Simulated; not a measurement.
# 1T-MnSeTe monolayer from above and from the side

1T-MnSeTe monolayer; a = 3.616 Å in the plane. This is the relaxed structure, by PBE with D3(BJ) dispersion.

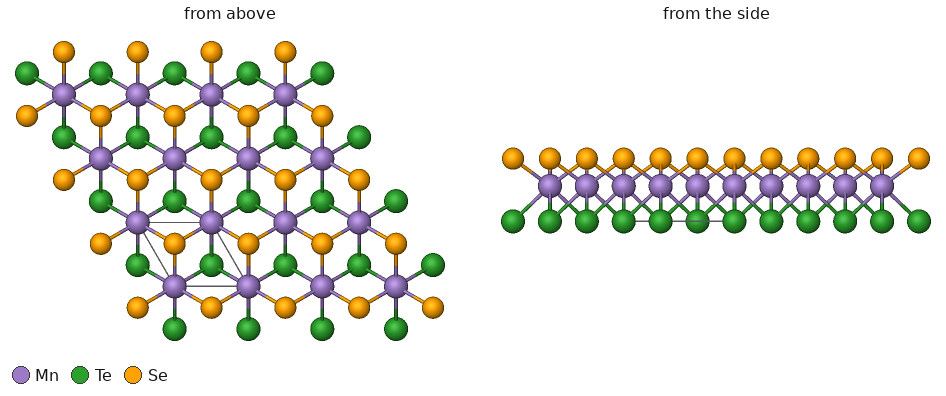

From bottom to top the planes hold Te, Mn, Se, and the layer measures 3.08 Å from the lowest to the highest nuclei. Each Mn has three Se and three Te neighbours, three at 2.48 Å and three at 2.71 Å, at the corners of a distorted octahedron. Seen from above, the upper and lower neighbours of Mn show at different places, turned by about 60°, which tells the octahedron from a prism.

Run time: 2.1 min on 2 threads of AMD EPYC 9R45 (Zen 5), shared host (cell relaxation, PBE-D3(BJ), spin-polarised, MnTeSe, 3 atoms, k-mesh 12×12×1, cutoff 420 eV).
